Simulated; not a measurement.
# C3H4F−: two torsions

A grid of calculations on C₃H₄F, SMILES C=C([CH2-])F, charge −1, to see where the energy is lowest and how it rises around there.

Program: an electronic-structure code. Level of theory: RKS PBE0-D4/def2-SVPD. These are calculated values, not measurements.

### Step 1. The system as given

SMILES `C=C([CH2-])F`, 8 atoms, charge -1, spin multiplicity 1.

Atoms are counted from 1 here; the program's logs count them from 0.

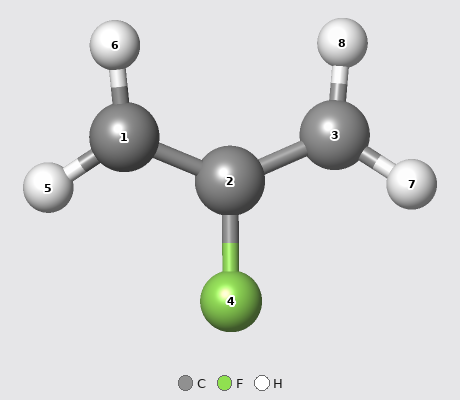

Start geometry, drawn with carbon grey, fluorine green, hydrogen white; atoms are numbered from 1 in the order of the file.

Coordinates:

```xyz
8
charge -1, multiplicity 1
C    -0.8867    0.7386    0.5997
C    -0.2141   -0.2347   -0.1352
C     1.1191   -0.4846   -0.4488
F    -1.1013   -1.2070   -0.6985
H    -1.9458    0.9529    0.3908
H    -0.2985    1.5009    1.1318
H     1.4427   -1.5021   -0.7145
H     1.8845    0.2360   -0.1254
```

This geometry comes from a loose relaxation at PBE in a small basis, which is not shown.

### Step 2. Geometry optimisation

File input.yaml:

```yaml
crystal:
  periodic: [false, false, false]
  atoms:
    - { symbol: C, position_ang: [-0.886749, 0.738619, 0.599652] }
    - { symbol: C, position_ang: [-0.214107, -0.234658, -0.135151] }
    - { symbol: C, position_ang: [1.119146, -0.484619, -0.448803] }
    - { symbol: F, position_ang: [-1.10131, -1.207028, -0.698466] }
    - { symbol: H, position_ang: [-1.94577, 0.952886, 0.390792] }
    - { symbol: H, position_ang: [-0.298452, 1.500912, 1.131817] }
    - { symbol: H, position_ang: [1.44272, -1.502126, -0.714453] }
    - { symbol: H, position_ang: [1.884523, 0.236024, -0.125379] }
total_charge: -1
basis:
  gaussian: { orbitals: def2-SVPD }
hamiltonian:
  xc: pbe0
  dispersion: d4
output:
  forces: true
relax:
  f_tol: 0.003
  max_steps: 120
```

Command:

```sh
dft run input.yaml --threads 1 --pin off --max-ram 2560MiB --backend cpu --events-out ev --progress --plain --runs-dir out
```

The program printed:

```text
Warning: RAYON_NUM_THREADS=1 ignored (pool sized by the plan → 1); use --threads N
The last accepted step is kept in <dir> (removed where the run ends without a failure and the disk answers)
Engine: dft, x86_64-unknown-linux-gnu
Functional definition: PBE0
  parameter a = 0.25
  parameter kappa = 0.804
  parameter beta = 0.06672455060314922
  exchange = (1 - a)*pbe_x(kappa = kappa, mu = beta*pi^2/3) + a*exact_x
  correlation = pbe_c(beta = beta)
948 factors; their error is unknown
mean field evaluation 1: about -5875.8428 eV, gradient 4.9e1 eV
mean field evaluation 2: about -5870.3704 eV, gradient 7.1e1 eV
mean field evaluation 4: about -5881.2595 eV, gradient 3.2e0 eV
mean field evaluation 8: about -5881.2728 eV, gradient 3.3e-2 eV
mean field evaluation 16: about -5881.2672 eV, gradient 1.7e-5 eV
mean field -5881.26718526 eV, -216.1325825924 hartree, gradient 1.7e-5 eV, S^2 0.000000; 0 other end points of the search recorded, 0 dependent functions left out
the calculation of the forces begins
reference -5881.26721558 eV, -216.1325837063 hartree; 16, 16 occupied and 99, 99 virtual orbitals, 948 factors
relax step   1: F+E_penalty+E_count = -5881.38211914 eV  Δ(F+E_penalty+E_count) = +0.000e0 eV  max|allowed force component| = 5.308e-1 eV/Å  Δτ_max = 0.0000 Å  (28 SCF iters, accepted)
these checks for a lower state are left out or cut short: starts, cluster_reference, orbital_swaps, neighbouring_geometries, increment
948 factors; their error is unknown
mean field -5881.28605549 eV, -216.1332760605 hartree, gradient 1.6e-5 eV, S^2 0.000000; 0 other end points of the search recorded, 0 dependent functions left out
the calculation of the forces begins
reference -5881.28608554 eV, -216.1332771648 hartree; 16, 16 occupied and 99, 99 virtual orbitals, 948 factors
relax step   2: F+E_penalty+E_count = -5881.40128552 eV  Δ(F+E_penalty+E_count) = -1.917e-2 eV  max|allowed force component| = 3.045e-1 eV/Å  Δτ_max = 0.0261 Å  (32 SCF iters, accepted)
these checks for a lower state are left out or cut short: starts, cluster_reference, orbital_swaps, neighbouring_geometries, increment
948 factors; their error is unknown
mean field -5881.29269546 eV, -216.1335200749 hartree, gradient 1.6e-5 eV, S^2 0.000000; 0 other end points of the search recorded, 0 dependent functions left out
the calculation of the forces begins
reference -5881.29272527 eV, -216.1335211704 hartree; 16, 16 occupied and 99, 99 virtual orbitals, 948 factors
relax step   3: F+E_penalty+E_count = -5881.40806998 eV  Δ(F+E_penalty+E_count) = -6.784e-3 eV  max|allowed force component| = 1.503e-1 eV/Å  Δτ_max = 0.0284 Å  (31 SCF iters, accepted)
these checks for a lower state are left out or cut short: starts, cluster_reference, orbital_swaps, neighbouring_geometries, increment
948 factors; their error is unknown
mean field evaluation 32: about -5881.2922 eV, gradient 2.8e0 eV
mean field -5881.29290107 eV, -216.1335276307 hartree, gradient 1.4e-5 eV, S^2 0.000000; 0 other end points of the search recorded, 0 dependent functions left out
the calculation of the forces begins
reference -5881.29293078 eV, -216.1335287226 hartree; 16, 16 occupied and 99, 99 virtual orbitals, 948 factors
relax step   4: F+E_penalty+E_count = -5881.40827406 eV  Δ(F+E_penalty+E_count) = -2.041e-4 eV  max|allowed force component| = 1.375e-1 eV/Å  Δτ_max = 0.0282 Å  (32 SCF iters, accepted)
these checks for a lower state are left out or cut short: starts, cluster_reference, orbital_swaps, neighbouring_geometries, increment
948 factors; their error is unknown
mean field -5881.29470853 eV, -216.1335940539 hartree, gradient 1.5e-5 eV, S^2 0.000000; 0 other end points of the search recorded, 0 dependent functions left out
the calculation of the forces begins
reference -5881.29473806 eV, -216.1335951390 hartree; 16, 16 occupied and 99, 99 virtual orbitals, 948 factors
relax step   5: F+E_penalty+E_count = -5881.40998089 eV  Δ(F+E_penalty+E_count) = -1.707e-3 eV  max|allowed force component| = 2.565e-2 eV/Å  Δτ_max = 0.0248 Å  (32 SCF iters, accepted)
these checks for a lower state are left out or cut short: starts, cluster_reference, orbital_swaps, neighbouring_geometries, increment
948 factors; their error is unknown
mean field -5881.29475085 eV, -216.1335956091 hartree, gradient 1.3e-5 eV, S^2 0.000000; 0 other end points of the search recorded, 0 dependent functions left out
the calculation of the forces begins
reference -5881.29478037 eV, -216.1335966938 hartree; 16, 16 occupied and 99, 99 virtual orbitals, 948 factors
relax step   6: F+E_penalty+E_count = -5881.41002722 eV  Δ(F+E_penalty+E_count) = -4.634e-5 eV  max|allowed force component| = 1.096e-2 eV/Å  Δτ_max = 0.0034 Å  (33 SCF iters, accepted)
these checks for a lower state are left out or cut short: starts, cluster_reference, orbital_swaps, neighbouring_geometries, increment
948 factors; their error is unknown
mean field -5881.29476300 eV, -216.1335960554 hartree, gradient 1.3e-5 eV, S^2 0.000000; 0 other end points of the search recorded, 0 dependent functions left out
the calculation of the forces begins
reference -5881.29479251 eV, -216.1335971400 hartree; 16, 16 occupied and 99, 99 virtual orbitals, 948 factors
relax step   7: F+E_penalty+E_count = -5881.41003888 eV  Δ(F+E_penalty+E_count) = -1.166e-5 eV  max|allowed force component| = 2.559e-3 eV/Å  Δτ_max = 0.0027 Å  (33 SCF iters, accepted)
948 factors; their error is unknown
mean field evaluation 64: about -5881.2668 eV, gradient 4.6e0 eV
mean field -5881.29476300 eV, -216.1335960554 hartree, gradient 1.5e-5 eV, S^2 0.000000; 1 other end points of the search recorded, 0 dependent functions left out
the calculation of the forces begins
reference -5881.29479251 eV, -216.1335971400 hartree; 16, 16 occupied and 99, 99 virtual orbitals, 948 factors
Total energy: -5881.41006839 eV, -216.1378334505 hartree
Atom 0 at    -0.876897     0.765130     0.561471 Å, force    -0.001748    -0.000229     0.000897 eV/Å
Atom 1 at    -0.209667    -0.229639    -0.133043 Å, force     0.001590     0.002559     0.001432 eV/Å
Atom 2 at     1.120768    -0.498291    -0.406527 Å, force     0.001912     0.001281    -0.000808 eV/Å
Atom 3 at    -1.075716    -1.177662    -0.682755 Å, force    -0.001097    -0.001824    -0.000924 eV/Å
Atom 4 at    -1.956773     0.876262     0.453960 Å, force    -0.000976    -0.000753    -0.000697 eV/Å
Atom 5 at    -0.308664     1.556965     1.052107 Å, force     0.001385     0.000527    -0.000098 eV/Å
Atom 6 at     1.411960    -1.473066    -0.800233 Å, force    -0.001569    -0.001917    -0.000523 eV/Å
Atom 7 at     1.894990     0.180311    -0.044971 Å, force     0.000503     0.000356     0.000722 eV/Å
Dipole moment:    -0.105482    -0.115534    -0.067210 e Å
```

Wall time 41 s (1 thread of Intel Xeon Platinum 8259CL at 2.50GHz (Skylake/Cascade Lake), shared host); peak memory 0.22 GiB.

Relaxation path:

```tsv
step	energy from step 1 (eV)	largest force component (eV/Å)
1	0.0000	0.5308
2	-0.0192	0.3045
3	-0.0260	0.1503
4	-0.0262	0.1375
5	-0.0279	0.0256
6	-0.0279	0.0110
7	-0.0279	0.0026
```

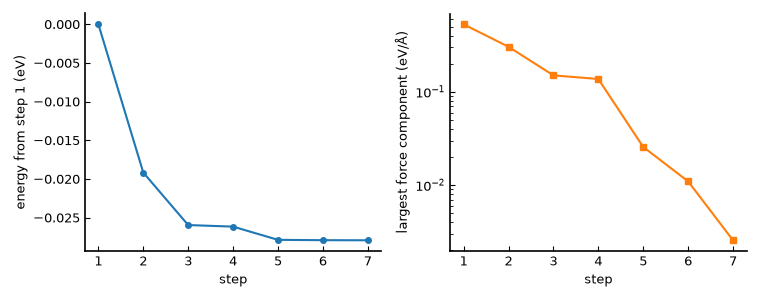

Energy and force, step by step.

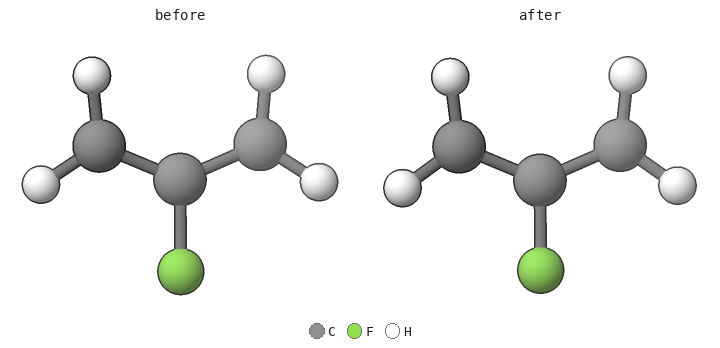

The geometry before (left) and after (right).

Close pairs (by a distance rule), those that changed most:

```tsv
bond	before (Å)	after (Å)	change (Å)
C2–F4	1.432	1.397	-0.035
C1–H5	1.100	1.091	-0.010
C3–H7	1.100	1.091	-0.009
C1–H6	1.100	1.091	-0.009
C3–H8	1.100	1.091	-0.009
C1–C2	1.393	1.385	-0.008
C2–C3	1.392	1.385	-0.008
```

### Step 3. Setting up the map

First coordinate, dihedral H5–C1–C2–C3: 10 values from −180 to 144 °, periodic. Second coordinate, dihedral C1–C2–C3–H7: 10 values from −180 to 144 °, periodic.

Nothing else is relaxed (all other coordinates rigid). Energies count from the relaxed molecule at the same level.

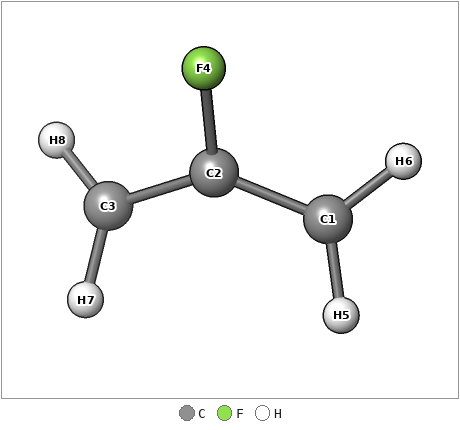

The geometry at dihedral H5–C1–C2–C3 = −36°, dihedral C1–C2–C3–H7 = 36°.

Below, 3 of the grid's runs; all are launched alike.

### Step 4. The run at dihedral H5–C1–C2–C3 = −36°, dihedral C1–C2–C3–H7 = 36°

File input.yaml:

```yaml
crystal:
  periodic: [false, false, false]
  atoms:
    - { symbol: C, position_ang: [-0.876897, 0.76513, 0.561471] }
    - { symbol: C, position_ang: [-0.209667, -0.229639, -0.133043] }
    - { symbol: C, position_ang: [-0.513628, -1.529863, -0.49917] }
    - { symbol: F, position_ang: [1.058413, 0.1693, -0.561753] }
    - { symbol: H, position_ang: [-1.956773, 0.876262, 0.45396] }
    - { symbol: H, position_ang: [-0.308664, 1.556965, 1.052107] }
    - { symbol: H, position_ang: [-1.53395, -1.794392, -0.780153] }
    - { symbol: H, position_ang: [0.209302, -2.326395, -0.315998] }
total_charge: -1
basis:
  gaussian: { orbitals: def2-SVPD }
hamiltonian:
  xc: pbe0
  dispersion: d4
output:
  forces: true
```

Command:

```sh
dft run input.yaml --threads 1 --pin off --max-ram 2560MiB --backend cpu --events-out ev --progress --plain --runs-dir out
```

The program printed:

```text
Warning: RAYON_NUM_THREADS=1 ignored (pool sized by the plan → 1); use --threads N
Engine: dft, x86_64-unknown-linux-gnu
Functional definition: PBE0
  parameter a = 0.25
  parameter kappa = 0.804
  parameter beta = 0.06672455060314922
  exchange = (1 - a)*pbe_x(kappa = kappa, mu = beta*pi^2/3) + a*exact_x
  correlation = pbe_c(beta = beta)
948 factors; their error is unknown
mean field evaluation 1: about -5874.2301 eV, gradient 5.2e1 eV
mean field evaluation 2: about -5867.6553 eV, gradient 7.5e1 eV
mean field evaluation 4: about -5880.3161 eV, gradient 4.4e0 eV
mean field evaluation 8: about -5880.3588 eV, gradient 6.6e-2 eV
mean field evaluation 16: about -5880.3542 eV, gradient 1.0e-4 eV
mean field -5880.35419749 eV, -216.0990309106 hartree, gradient 1.7e-5 eV, S^2 0.000000; 0 other end points of the search recorded, 0 dependent functions left out
the calculation of the forces begins
reference -5880.35422906 eV, -216.0990320708 hartree; 16, 16 occupied and 99, 99 virtual orbitals, 948 factors
Total energy: -5880.46957150 eV, -216.1032708270 hartree
Atom 0 at    -0.876897     0.765130     0.561471 Å, force    -0.077496     0.415126    -0.312182 eV/Å
Atom 1 at    -0.209667    -0.229639    -0.133043 Å, force    -0.252565     0.346394    -0.279408 eV/Å
Atom 2 at    -0.513628    -1.529863    -0.499170 Å, force    -0.375491    -0.386696    -0.781754 eV/Å
Atom 3 at     1.058413     0.169300    -0.561753 Å, force     0.796611    -0.296324     1.284670 eV/Å
Atom 4 at    -1.956773     0.876262     0.453960 Å, force    -0.141939    -0.427417     0.696588 eV/Å
Atom 5 at    -0.308664     1.556965     1.052107 Å, force     0.015511     0.468583    -0.685972 eV/Å
Atom 6 at    -1.533950    -1.794392    -0.780153 Å, force    -0.201746    -0.173911     0.685046 eV/Å
Atom 7 at     0.209302    -2.326395    -0.315998 Å, force     0.237115     0.054245    -0.606989 eV/Å
Dipole moment:     0.158095     0.146394     0.048671 e Å
```

Run time: 4 s. Hardware: 1 thread of Intel Xeon Platinum 8259CL at 2.50GHz (Skylake/Cascade Lake), shared host; peak memory 0.21 GiB.

On the map this point reads 91 kJ/mol.

(Continued in part 2 of 2.)
